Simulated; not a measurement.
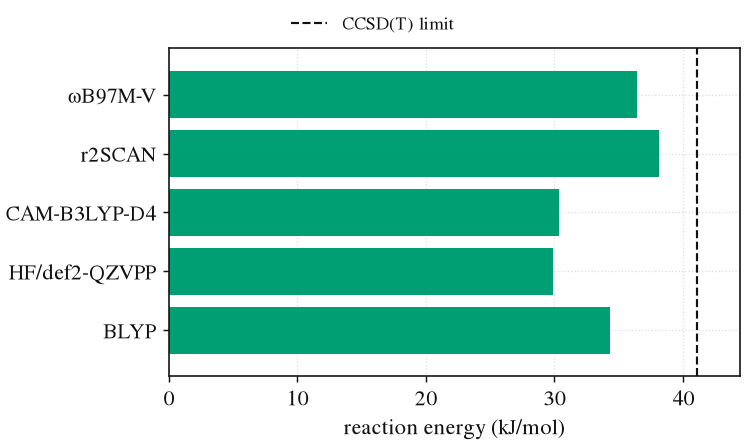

Electronic reaction energy of CH₆GeTe ([CH3][GeH2][TeH]) + CH₄O (CO) → C₂H₈GeO (C[O][GeH2][CH3]) + H₂Te ([TeH2]) (SMILES in brackets) at several levels (functionals in def2-TZVPP unless a basis is named), isolated molecules at PBE0-D4 triple-zeta geometries, minima by their frequencies, no zero-point or thermal terms. The line is frozen-core CCSD(T) at the basis limit (MP2 extrapolated from triple and quadruple zeta, plus CCSD(T) less MP2 in a smaller set). No dispersion term is added to r2SCAN and BLYP. Core potentials past Kr. The limit lies 8.7 kJ/mol from CCSD(T)/def2-TZVPP, so the line itself is uncertain by a part of that.

Which level comes closest to the line (CCSD(T) limit), and which misses most?

Closest r2SCAN (38.1 kJ/mol), against 41.1 kJ/mol; farthest HF/def2-QZVPP (29.9 kJ/mol).

What range do the values span, the line included?

From 29.9 kJ/mol (HF/def2-QZVPP) to 41.1 kJ/mol (CCSD(T) limit).

Caveats: no scalar relativity up to krypton; outer-core shells are correlated without core-valence functions, which makes the correlated values less sure; spin-orbit coupling is left out, and with Te it can shift these values; one conformer of each flexible molecule.
